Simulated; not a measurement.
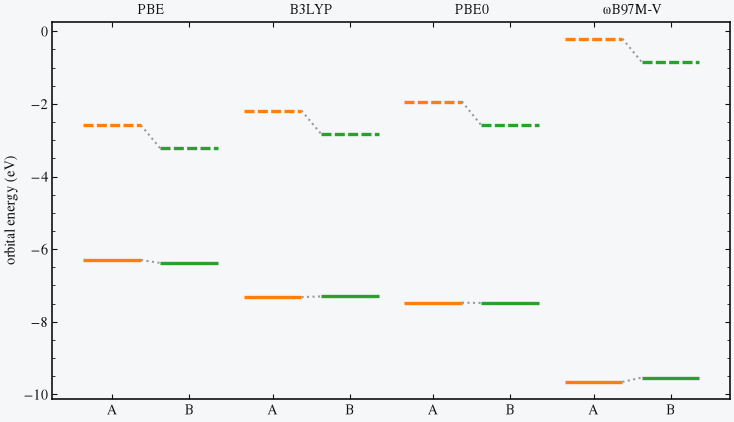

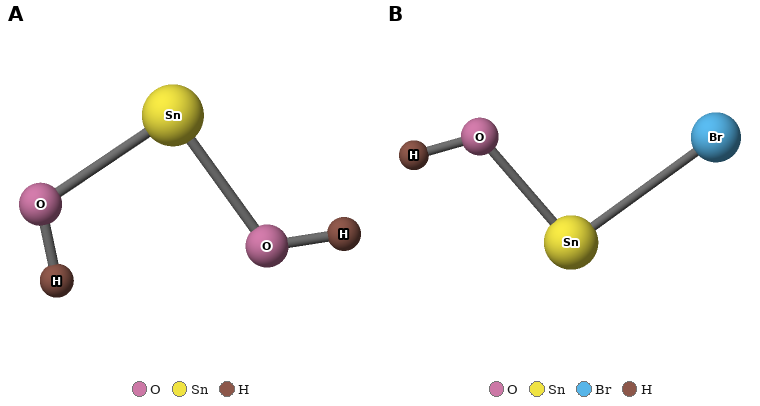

One change: A, SnH₂O₂ (SMILES [OH][Sn][OH]), becomes B, SnHOBr (SMILES [OH][Sn][Br]). OH on Sn is replaced by Br. HOMO (solid) and LUMO (dashed) computed in def2-TZVPP at PBE0-D4/def2-TZVP geometries, both minima by their frequencies, gas phase.

**What does the change do to HOMO and LUMO?**

PBE: the HOMO falls by 0.08 eV, the LUMO falls by 0.64 eV, and the separation goes from 3.71 to 3.15 eV. B3LYP: the HOMO rises by 0.02 eV, the LUMO falls by 0.63 eV, and the separation goes from 5.14 to 4.49 eV. PBE0: the HOMO hardly moves, the LUMO falls by 0.65 eV, and the separation goes from 5.54 to 4.90 eV. ωB97M-V: the HOMO rises by 0.12 eV, the LUMO falls by 0.64 eV, and the separation goes from 9.45 to 8.69 eV.

**Do the functionals agree on the effect?**

Not on every direction; the HOMO shift lies between −0.08 and 0.12 eV and the LUMO shift between −0.65 and −0.63 eV, while the separations themselves differ by up to 5.7 eV between functionals.

Note: core potentials past krypton; spin-orbit coupling is left out, and with Sn it can shift these values.
